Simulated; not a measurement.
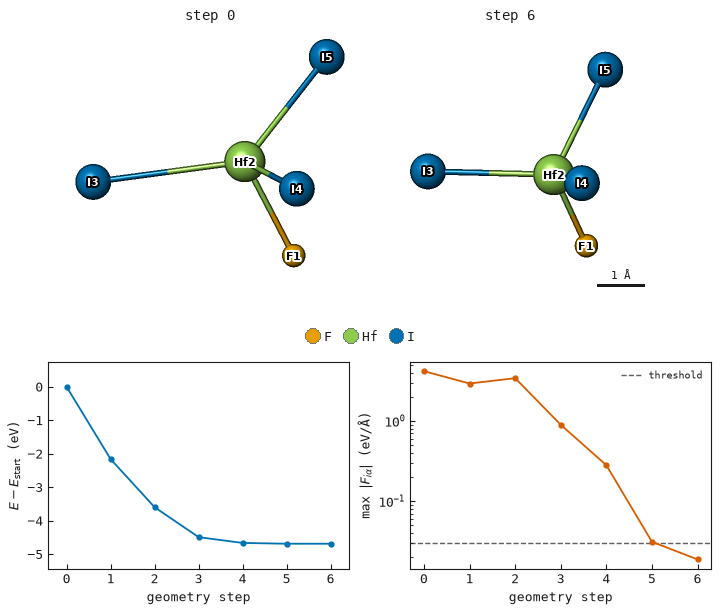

First and last geometry of a relaxation of HfI₃F (coarse preliminary run), with the history of the run. A ball-and-stick model, seen from a free direction.

The start comes from a force field.

These are results of RKS PBE-D4/def2-SVP, not measurements. (force threshold 0.03 eV/Å; at most 200 steps)

Q: Read the history and describe the run.

A: It converged. After 6 geometry steps the energy has fallen by 4.686 eV. Largest force component: 4.2 eV/Å at the start, 0.019 eV/Å at the end. I3 moves most after the best rigid fit: 0.78 Å. Largest moves by element: I 0.78 Å, Hf 0.37 Å, F 0.26 Å. Among the contacts that change: Hf2–I4 3.385 → 2.703 Å, Hf2–I3 3.274 → 2.702 Å, F1–Hf2 2.374 → 1.900 Å, Hf2–I5 3.001 → 2.701 Å. Bond angles that change, for instance: I3–Hf2–I5 130.1° → 109.7°, F1–Hf2–I4 89.8° → 109.2°, I4–Hf2–I5 104.0° → 109.9°.

| step | E − E(0), eV | largest force component, eV/Å |
| --- | --- | --- |
| 0 | 0.0000 | 4.1578 |
| 1 | -2.1602 | 2.9187 |
| 2 | -3.5962 | 3.4006 |
| 3 | -4.4895 | 0.8945 |
| 4 | -4.6624 | 0.2807 |
| 5 | -4.6855 | 0.0312 |
| 6 | -4.6859 | 0.0189 |

Cost: the run behind this (5 atoms in its input) took 18 s of wall time on 4 threads of Arm Neoverse V1. The command was `dft run in.yaml --threads 4 --pin off --events-out ev --progress --plain --max-ram 11315MiB`. The host was shared, and the program was a development build.
